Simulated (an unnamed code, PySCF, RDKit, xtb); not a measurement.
# C6H8O: ranking a sample of isomers, part 2 of 2

A sample of isomers of C6H8O is drawn. Aim: find which of them has the lowest free energy at 298.15 K, then its properties. The sample is small against all isomers, and the most stable one of this formula need not be in it.

xtb, the unnamed code and PySCF; isolated molecules. The steps go on from the part before.

### Step 11. c206a at CCSD(T)/def2-SVP

Contents of input.yaml:

```yaml
crystal:
  periodic: [false, false, false]
  atoms:
    - {symbol: C, position_ang: [2.164880, -0.244062, 1.099687]}
    - {symbol: C, position_ang: [0.913606, -0.204279, 0.616212]}
    - {symbol: C, position_ang: [0.488817, 0.448081, -0.625679]}
    - {symbol: C, position_ang: [-0.827728, 0.278628, -0.847644]}
    - {symbol: C, position_ang: [-1.498759, -0.501547, 0.260903]}
    - {symbol: C, position_ang: [-0.328061, -0.834016, 1.231005]}
    - {symbol: O, position_ang: [-2.572049, 0.209467, 0.855809]}
    - {symbol: H, position_ang: [2.400407, -0.751457, 2.038764]}
    - {symbol: H, position_ang: [2.992243, 0.227695, 0.562816]}
    - {symbol: H, position_ang: [1.179842, 0.992719, -1.273255]}
    - {symbol: H, position_ang: [-1.391526, 0.666412, -1.698867]}
    - {symbol: H, position_ang: [-1.963363, -1.422844, -0.128891]}
    - {symbol: H, position_ang: [-2.234515, 1.081123, 1.106668]}
    - {symbol: H, position_ang: [-0.198208, -1.919217, 1.364070]}
    - {symbol: H, position_ang: [-0.551741, -0.416382, 2.225670]}
basis:
  gaussian: {orbitals: def2-SVP}
correlation: {method: ccsd_t, frozen_orbitals: {O: 1, C: 1, H: 0}}
```

Run with:

```
$ dft run input.yaml --threads 4 --pin off --max-ram 7830MiB --events-out events.jsonl --progress --plain --runs-dir runs
```

Standard output, cut to the lines that bear on the results:

```text
Warning: RAYON_NUM_THREADS=4 ignored (pool sized by the plan → 4); use --threads N
Functional definition: HF
  name "HF"
[...]
1418 factors; integrals over basis functions are off by at most 1.4e-3 eV
[...]
mean field -8339.10462387 eV, -306.4564424792 hartree, gradient 2.6e-6 eV, S^2 0.000000; 0 other end points of the search recorded, 0 dependent functions left out; unrestricted orbitals would lower it
7 core orbitals not correlated: weight in the atoms' cores, before any rotation towards them, 1.000 or more for the frozen orbitals, at most 0.000 for the correlated occupied ones
reference -8339.10462387 eV, -306.4564424792 hartree; 19, 19 occupied and 112, 112 virtual orbitals, 1418 factors
second order -26.73780088 eV of doubles, -0.00000000 eV of singles
cycle   1  -27.45739130 eV  change   -7.2e-1 eV  update   1.1e-1
[...]
cycle  10  -28.34401838 eV  change    9.5e-6 eV  update   2.3e-5
perturbative correction -1.03773469 eV, -0.0381360464 hartree
Total energy: -8368.48637694 eV, -307.5362019886 hartree
```

It took 26 s on 4 threads of Arm Neoverse V1, shared host; peak memory 1.2 GiB.

For c705a, c206a the log finds that unrestricted Hartree-Fock orbitals lie lower, a sign to watch the closed-shell reference there.

### Step 12. Free energies and the winner

Energies in kcal/mol from c705a; G adds the thermal terms to the CCSD(T)/def2-SVP + MP2/def2-TZVPP - MP2/def2-SVP energy. The columns left of the relaxed level are at the tight-binding geometries.

```tsv
label	SMILES	spin	GFN2-xTB	HF/STO-3G	r2SCAN-D4/def2-SVP	B3LYP-D3(BJ)/def2-SVP	HF/def2-SVP	MP2/def2-SVP	CCSD(T)/def2-SVP + MP2/def2-TZVPP - MP2/def2-SVP	G	share at equilibrium	T1
c705a	Cc1ccc(C)o1	singlet	0.0	0.0	0.0	0.0	0.0	0.0	0.0	0.0	100.0 %	0.012
c206a	C=C1C=C[C@H](O)C1	singlet	28.9	37.7	23.5	21.4	17.5	23.3	15.7	15.7	< 0.1 %	0.011
c172a	O=C1C[C@@H]2CC[C@H]12	singlet	23.3	20.5	33.6	32.8	31.2	31.8	30.7	32.7	< 0.1 %	0.012
```

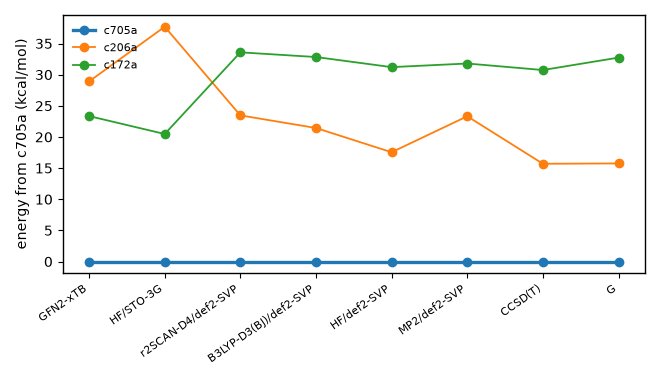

The finalists at each level, measured from c705a.

Lowest found: c705a, `Cc1ccc(C)o1`, a singlet. Bond lengths: C1–C2 1.486 Å, C2–C3 1.367 Å, C3–C4 1.437 Å, C4–C5 1.367 Å, C5–C6 1.486 Å, C2–O7 1.366 Å, C5–O7 1.366 Å, C1–H8 1.103 Å, C1–H9 1.103 Å, C1–H10 1.099 Å, C3–H11 1.088 Å, C4–H12 1.088 Å, C6–H13 1.099 Å, C6–H14 1.103 Å, C6–H15 1.103 Å. Some angles: C1–C2–C3 133.7°, C1–C2–O7 117.0°, C3–C2–O7 109.3°, C2–C3–C4 106.5°, C3–C4–C5 106.5°, C4–C5–C6 133.7°, C4–C5–O7 109.3°, C6–C5–O7 117.0°, C2–O7–C5 108.3°, C2–C1–H8 111.5°.

```xyz
15

C    -2.5026   -3.1579   -0.6358
C    -1.4615   -2.2600   -0.0707
C    -1.2233   -1.7599    1.1791
C    -0.0471   -0.9403    1.0741
C     0.3510   -0.9972   -0.2326
C     1.4750   -0.3879   -0.9906
O    -0.5065   -1.7985   -0.9314
H    -2.0575   -4.0695   -1.0692
H    -3.0735   -2.6595   -1.4376
H    -3.2062   -3.4589    0.1526
H    -1.8169   -1.9532    2.0701
H     0.4411   -0.3798    1.8684
H     2.0849    0.2343   -0.3213
H     1.1084    0.2467   -1.8152
H     2.1265   -1.1589   -1.4359
```

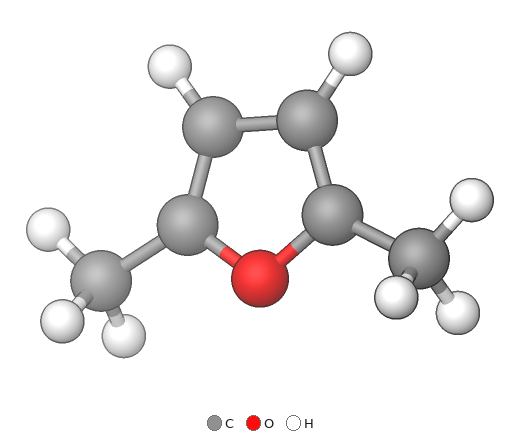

The lowest structure found, seen from a chosen angle (carbon grey, oxygen red, hydrogen white).

### Step 13. Density, orbitals and dipole (PBE0/def2-SVPD)

Contents of input.yaml:

```yaml
crystal:
  periodic: [false, false, false]
  atoms:
    - {symbol: C, position_ang: [-2.502632, -3.157881, -0.635815]}
    - {symbol: C, position_ang: [-1.461518, -2.260046, -0.070728]}
    - {symbol: C, position_ang: [-1.223318, -1.759923, 1.179133]}
    - {symbol: C, position_ang: [-0.047097, -0.940278, 1.074091]}
    - {symbol: C, position_ang: [0.350967, -0.997204, -0.232553]}
    - {symbol: C, position_ang: [1.475001, -0.387943, -0.990645]}
    - {symbol: O, position_ang: [-0.506503, -1.798548, -0.931407]}
    - {symbol: H, position_ang: [-2.057452, -4.069519, -1.069186]}
    - {symbol: H, position_ang: [-3.073534, -2.659544, -1.437599]}
    - {symbol: H, position_ang: [-3.206216, -3.458878, 0.152575]}
    - {symbol: H, position_ang: [-1.816880, -1.953203, 2.070053]}
    - {symbol: H, position_ang: [0.441062, -0.379758, 1.868404]}
    - {symbol: H, position_ang: [2.084927, 0.234284, -0.321307]}
    - {symbol: H, position_ang: [1.108430, 0.246726, -1.815179]}
    - {symbol: H, position_ang: [2.126546, -1.158902, -1.435934]}
basis:
  gaussian: {orbitals: def2-SVPD}
hamiltonian: {xc: pbe0}
output: {forces: true, orbitals: {seedname: orbitals}}
```

Run with:

```
$ dft run input.yaml --threads 4 --pin off --max-ram 7830MiB --events-out events.jsonl --progress --plain --runs-dir runs
```

Standard output, cut to the lines that bear on the results:

```text
Warning: RAYON_NUM_THREADS=4 ignored (pool sized by the plan → 4); use --threads N
Functional definition: PBE0
  name "PBE0"
[...]
1711 factors; their error is unknown
[...]
mean field -8383.83665018 eV, -308.1003141257 hartree, gradient 1.9e-5 eV, S^2 0.000000; 0 other end points of the search recorded, 0 dependent functions left out
[...]
reference -8383.83668906 eV, -308.1003155542 hartree; 26, 26 occupied and 181, 181 virtual orbitals, 1711 factors
[...]
Atom 10 at    -1.816880    -1.953203     2.070053 Å, force     0.010044    -0.001903    -0.035519 eV/Å
Atom 11 at     0.441062    -0.379758     1.868404 Å, force    -0.005805    -0.013198    -0.034087 eV/Å
Atom 12 at     2.084927     0.234284    -0.321307 Å, force    -0.061439    -0.054926    -0.037486 eV/Å
Atom 13 at     1.108430     0.246726    -1.815179 Å, force     0.017177    -0.045215     0.070396 eV/Å
Atom 14 at     2.126546    -1.158902    -1.435934 Å, force    -0.053138     0.050855     0.044181 eV/Å
Dipole moment:    -0.001964     0.006883     0.031716 e Å
```

It took 4.8 s on 4 threads of Arm Neoverse V1, shared host; peak memory 0.62 GiB.

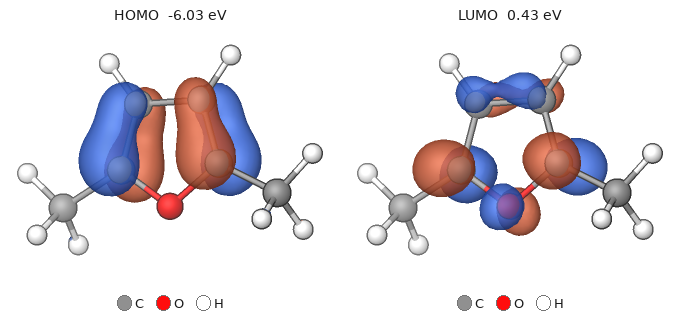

Frontier orbitals of this run, surfaces at ±0.2 Å^-3/2.

### Step 14. Electronic excitations (TD-PBE0/def2-SVPD)

An in-house driver calls PySCF's response routines at TD-PBE0/def2-SVPD; it has no typed input.

Standard output:

```text
coarse grid: 12568 points
cycle   1  E = -307.9951165688  dE =  1.007e+00  |g| = 4.761e-01  |ddm| = 7.376e+00
cycle   2  E = -307.9774591936  dE =  1.766e-02  |g| = 5.842e-01  |ddm| = 1.410e+00
cycle   3  E = -308.0479658196  dE = -7.051e-02  |g| = 8.523e-02  |ddm| = 6.455e-01
cycle   4  E = -308.0492321670  dE = -1.266e-03  |g| = 3.136e-02  |ddm| = 1.553e-01
cycle   5  E = -308.0494066705  dE = -1.745e-04  |g| = 1.287e-02  |ddm| = 5.772e-02
cycle   6  E = -308.0494460535  dE = -3.938e-05  |g| = 3.421e-03  |ddm| = 3.311e-02
cycle   7  E = -308.0494490249  dE = -2.971e-06  |g| = 1.984e-04  |ddm| = 6.110e-03
final grid: 121432 points
cycle   8  E = -308.1003352893  dE = -2.048e-05  |g| = 1.030e-02  |ddm| = 1.254e-01
cycle   9  E = -308.1003071961  dE =  2.809e-05  |g| = 1.605e-02  |ddm| = 3.222e-02
cycle  10  E = -308.1003567040  dE = -4.951e-05  |g| = 2.140e-03  |ddm| = 1.867e-02
cycle  11  E = -308.1003578172  dE = -1.113e-06  |g| = 3.093e-04  |ddm| = 4.438e-03
cycle  12  E = -308.1003578385  dE = -2.130e-08  |g| = 1.048e-04  |ddm| = 7.272e-04
cycle  13  E = -308.1003578414  dE = -2.841e-09  |g| = 1.112e-05  |ddm| = 2.202e-04
cycle  14  E = -308.1003578414  dE = -3.456e-11  |g| = 2.353e-06  |ddm| = 4.919e-05
converged SCF energy = -308.1003578414

Static polarisability (au): isotropic 74.636, principal 52.071 77.104 94.732

Singlet excitations
state   eV       nm        f      main configurations
  1   5.7553    215.4   0.00000   H->L+1 0.98
  2   5.8880    210.6   0.28387   H->L 0.98
  3   6.1909    200.3   0.00001   H->L+2 0.99
  4   6.6755    185.7   0.00803   H->L+4 0.58, H-1->L 0.42
  5   6.7058    184.9   0.00000   H->L+3 0.98
  6   7.2872    170.1   0.00000   H->L+5 0.90
  7   7.3898    167.8   0.03226   H->L+6 0.91
  8   7.5735    163.7   0.00613   H-1->L+1 0.90

Triplet excitations (Tamm-Dancoff, eV): 3.8050 5.2029 5.6701
```

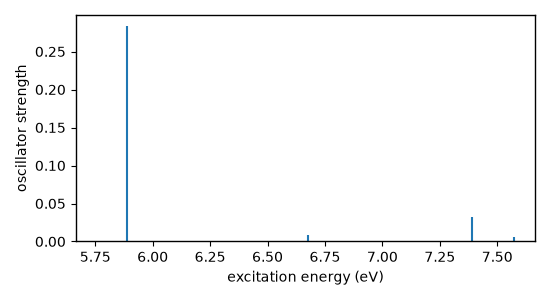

Vertical excitations as sticks.

The roots found:

```tsv
excited state	energy (eV)	strength
1	5.755	0.0000
2	5.888	0.2839
3	6.191	0.0000
4	6.676	0.0080
5	6.706	0.0000
6	7.287	0.0000
7	7.390	0.0323
8	7.574	0.0061
```

### Step 15. NMR shieldings (GIAO PBE0/pcSseg-1)

An in-house driver calls PySCF's response routines at GIAO PBE0/pcSseg-1; it has no typed input.

Standard output:

```text
coarse grid: 12568 points
cycle   1  E = -308.1601330075  dE =  1.072e+00  |g| = 4.982e-01  |ddm| = 3.561e+00
cycle   2  E = -308.1437665517  dE =  1.637e-02  |g| = 6.045e-01  |ddm| = 8.045e-01
cycle   3  E = -308.2152589860  dE = -7.149e-02  |g| = 8.745e-02  |ddm| = 3.992e-01
cycle   4  E = -308.2165569599  dE = -1.298e-03  |g| = 3.139e-02  |ddm| = 6.912e-02
cycle   5  E = -308.2167261172  dE = -1.692e-04  |g| = 1.242e-02  |ddm| = 3.002e-02
cycle   6  E = -308.2167612983  dE = -3.518e-05  |g| = 3.588e-03  |ddm| = 1.394e-02
cycle   7  E = -308.2167644807  dE = -3.182e-06  |g| = 3.087e-04  |ddm| = 3.128e-03
final grid: 121432 points
cycle   8  E = -308.2688962357  dE = -2.132e-05  |g| = 1.122e-02  |ddm| = 3.004e-02
cycle   9  E = -308.2688639182  dE =  3.232e-05  |g| = 1.757e-02  |ddm| = 1.713e-02
cycle  10  E = -308.2689200351  dE = -5.612e-05  |g| = 2.227e-03  |ddm| = 1.098e-02
cycle  11  E = -308.2689211951  dE = -1.160e-06  |g| = 3.270e-04  |ddm| = 2.095e-03
cycle  12  E = -308.2689212167  dE = -2.156e-08  |g| = 1.265e-04  |ddm| = 3.438e-04
cycle  13  E = -308.2689212208  dE = -4.135e-09  |g| = 1.247e-05  |ddm| = 1.230e-04
cycle  14  E = -308.2689212209  dE = -3.968e-11  |g| = 2.908e-06  |ddm| = 1.850e-05
converged SCF energy = -308.2689212209

GIAO shielding tensors (ppm)
atom      isotropic    diamagn.    paramagn.     s11        s22        s33       span
  0 C      168.716     242.566     -73.850    157.028    161.353    187.768     30.741
  1 C       28.711     260.730    -232.018    -49.499     40.162     95.471    144.971
  2 C       71.160     255.778    -184.618     -9.973     74.800    148.651    158.624
  3 C       71.160     253.254    -182.094     -9.970     74.799    148.651    158.621
  4 C       28.710     259.096    -230.386    -49.502     40.161     95.470    144.972
  5 C      168.713     247.117     -78.404    157.024    161.348    187.768     30.743
  6 O       12.848     402.943    -390.095    -94.765    -71.843    205.152    299.917
  7 H       28.877      24.636       4.241     24.573     26.910     35.148     10.575
  8 H       28.877      27.137       1.740     24.576     26.904     35.151     10.575
  9 H       29.188      25.207       3.981     24.582     28.282     34.701     10.119
 10 H       25.272      32.794      -7.522     22.965     25.789     27.061      4.096
 11 H       25.272      33.430      -8.158     22.965     25.789     27.061      4.096
 12 H       29.189      30.302      -1.114     24.583     28.282     34.701     10.118
 13 H       28.877      29.910      -1.032     24.568     26.921     35.143     10.575
 14 H       28.877      27.406       1.470     24.581     26.893     35.156     10.575
```

Isotropic shieldings, averaged over atoms that the bond graph makes equivalent (absolute, not shifts):

```tsv
atoms	shielding (ppm)
C1, C6	168.7
C2, C5	28.7
C3, C4	71.2
O7	12.8
H8, H9, H10, H13, H14, H15	28.98
H11, H12	25.27
```

### Step 16. The cation at the same geometry (PBE0/def2-SVPD)

Contents of input.yaml:

```yaml
crystal:
  periodic: [false, false, false]
  atoms:
    - symbol: C
      position_ang: [-2.502632, -3.157881, -0.635815]
    - symbol: C
      position_ang: [-1.461518, -2.260046, -0.070728]
    - symbol: C
      position_ang: [-1.223318, -1.759923, 1.179133]
    - symbol: C
      position_ang: [-0.047097, -0.940278, 1.074091]
    - symbol: C
      position_ang: [0.350967, -0.997204, -0.232553]
    - symbol: C
      position_ang: [1.475001, -0.387943, -0.990645]
    - symbol: O
      position_ang: [-0.506503, -1.798548, -0.931407]
    - symbol: H
      position_ang: [-2.057452, -4.069519, -1.069186]
    - symbol: H
      position_ang: [-3.073534, -2.659544, -1.437599]
    - symbol: H
      position_ang: [-3.206216, -3.458878, 0.152575]
    - symbol: H
      position_ang: [-1.816880, -1.953203, 2.070053]
    - symbol: H
      position_ang: [0.441062, -0.379758, 1.868404]
    - symbol: H
      position_ang: [2.084927, 0.234284, -0.321307]
    - symbol: H
      position_ang: [1.108430, 0.246726, -1.815179]
    - symbol: H
      position_ang: [2.126546, -1.158902, -1.435934]
basis:
  gaussian: {orbitals: def2-SVPD}
total_charge: 1
magnetization: {spin_polarized: true, initial_magnetization: 1}
hamiltonian: {xc: pbe0}
```

Run with:

```
$ dft run input.yaml --threads 4 --pin off --max-ram 7830MiB --events-out events.jsonl --progress --plain --runs-dir runs
```

Standard output, cut to the lines that bear on the results:

```text
Warning: RAYON_NUM_THREADS=4 ignored (pool sized by the plan → 4); use --threads N
[... 2 set-up lines as earlier in the session ...]
[...]
1711 factors; their error is unknown
[...]
mean field -8375.88876104 eV, -307.8082345869 hartree, gradient 1.8e-5 eV, S^2 0.759185; 0 other end points of the search recorded, 0 dependent functions left out
reference -8375.88879759 eV, -307.8082359302 hartree; 26, 25 occupied and 181, 182 virtual orbitals, 1711 factors
Total energy: -8375.88879759 eV, -307.8082359302 hartree
```

Wall time 6 s (4 threads of Arm Neoverse V1, shared host); peak memory 0.76 GiB.

Difference from the parent: 7.95 eV.

### Step 17. The anion at the same geometry (PBE0/def2-SVPD)

Contents of input.yaml:

```yaml
crystal:
  periodic: [false, false, false]
  atoms:
    - {symbol: C, position_ang: [-2.502632, -3.157881, -0.635815]}
    - {symbol: C, position_ang: [-1.461518, -2.260046, -0.070728]}
    - {symbol: C, position_ang: [-1.223318, -1.759923, 1.179133]}
    - {symbol: C, position_ang: [-0.047097, -0.940278, 1.074091]}
    - {symbol: C, position_ang: [0.350967, -0.997204, -0.232553]}
    - {symbol: C, position_ang: [1.475001, -0.387943, -0.990645]}
    - {symbol: O, position_ang: [-0.506503, -1.798548, -0.931407]}
    - {symbol: H, position_ang: [-2.057452, -4.069519, -1.069186]}
    - {symbol: H, position_ang: [-3.073534, -2.659544, -1.437599]}
    - {symbol: H, position_ang: [-3.206216, -3.458878, 0.152575]}
    - {symbol: H, position_ang: [-1.816880, -1.953203, 2.070053]}
    - {symbol: H, position_ang: [0.441062, -0.379758, 1.868404]}
    - {symbol: H, position_ang: [2.084927, 0.234284, -0.321307]}
    - {symbol: H, position_ang: [1.108430, 0.246726, -1.815179]}
    - {symbol: H, position_ang: [2.126546, -1.158902, -1.435934]}
basis:
  gaussian:
    orbitals: def2-SVPD
total_charge: -1
magnetization:
  spin_polarized: true
  initial_magnetization: 1
hamiltonian:
  xc: pbe0
scf:
  lower_state_search: off
```

Run with:

```
$ dft run input.yaml --threads 4 --pin off --max-ram 7830MiB --events-out events.jsonl --progress --plain --runs-dir runs
```

Standard output, cut to the lines that bear on the results:

```text
Warning: RAYON_NUM_THREADS=4 ignored (pool sized by the plan → 4); use --threads N
[... 2 set-up lines as earlier in the session ...]
[...]
1711 factors; their error is unknown
[...]
mean field -8381.96956959 eV, -308.0317001794 hartree, gradient 4.8e-6 eV, S^2 0.750267; 0 other end points of the search recorded, 0 dependent functions left out
reference -8381.96961461 eV, -308.0317018338 hartree; 27, 26 occupied and 180, 181 virtual orbitals, 1711 factors
Total energy: -8381.96961461 eV, -308.0317018338 hartree
Checks for a lower state left out: stability, starts, cluster_reference, orbital_swaps, neighbouring_geometries, increment
```

It took 8.1 s on 4 threads of Arm Neoverse V1, shared host; peak memory 0.75 GiB.

Parent less the species with the added electron: -1.87 eV. The extra electron isn't bound at this geometry, so the number measures the basis, not the molecule.

### Step 18. The triplet at the same geometry (PBE0/def2-SVPD)

Changes to input.yaml since step 17:

```diff
@@ -21,9 +21,6 @@
     orbitals: def2-SVPD
-total_charge: -1
 magnetization:
   spin_polarized: true
-  initial_magnetization: 1
+  initial_magnetization: 2
 hamiltonian:
   xc: pbe0
-scf:
-  lower_state_search: off
```

Run with:

```
$ dft run input.yaml --threads 4 --pin off --max-ram 7830MiB --events-out events.jsonl --progress --plain --runs-dir runs
```

Standard output, cut to the lines that bear on the results:

```text
Warning: RAYON_NUM_THREADS=4 ignored (pool sized by the plan → 4); use --threads N
[... 2 set-up lines as earlier in the session ...]
[...]
1711 factors; their error is unknown
[...]
mean field -8379.98737031 eV, -307.9588556993 hartree, gradient 1.9e-5 eV, S^2 2.007790; 2 other end points of the search recorded, 0 dependent functions left out
reference -8379.98741037 eV, -307.9588571716 hartree; 27, 25 occupied and 180, 182 virtual orbitals, 1711 factors
Total energy: -8379.98741037 eV, -307.9588571716 hartree
```

It took 14 s on 4 threads of Arm Neoverse V1, shared host; peak memory 1.1 GiB.

It lies 3.85 eV above the singlet.

### Step 19. What came out

The summary covers parts 1 to 2.

| quantity | value |
| --- | --- |
| lowest structure found | Cc1ccc(C)o1, singlet |
| next finalist | C=C1C=C[C@H](O)C1, singlet, 15.7 kcal/mol higher in G |
| share at equilibrium, among the finalists | 100.0 % |
| funnel | 29 starts, 29 minima at GFN2-xTB, 6 screening runs, 3 relaxed, 3 ranked |
| dipole moment (PBE0/def2-SVPD) | 0.16 D |
| HOMO energy (PBE0/def2-SVPD) | -6.03 eV |
| LUMO energy (PBE0/def2-SVPD) | 0.43 eV |
| HOMO–LUMO gap (PBE0/def2-SVPD) | 6.46 eV |
| lowest excitation (TD-PBE0/def2-SVPD) | 5.76 eV (f = 0.000) |
| strongest of the states computed, same level | 5.89 eV (f = 0.284) |
| lowest triplet excitation, same level, Tamm-Dancoff | 3.81 eV |
| vertical ionisation energy | 7.95 eV |
| vertical electron affinity | -1.87 eV (unbound: the value depends on the basis) |
| vertical triplet less singlet | +3.85 eV |

**Reading.** The lowest structure found is `Cc1ccc(C)o1`. Among the finalists first place is clear (15.7 kcal/mol); structures outside the list aren't covered. GFN2-xTB, HF/STO-3G, r2SCAN-D4/def2-SVP, B3LYP-D3(BJ)/def2-SVP, HF/def2-SVP and MP2/def2-SVP already put its bonding pattern lowest among the structures in one piece. The search is not exhaustive (a finite list of starts, one conformer a finalist), so a lower isomer can't be ruled out. Only 14 drawn patterns were tried, so whole families of isomers are missing, and the result ranks this sample alone. The lowest isomer need not be the one that is made and kept in a bottle, which depends on barriers.
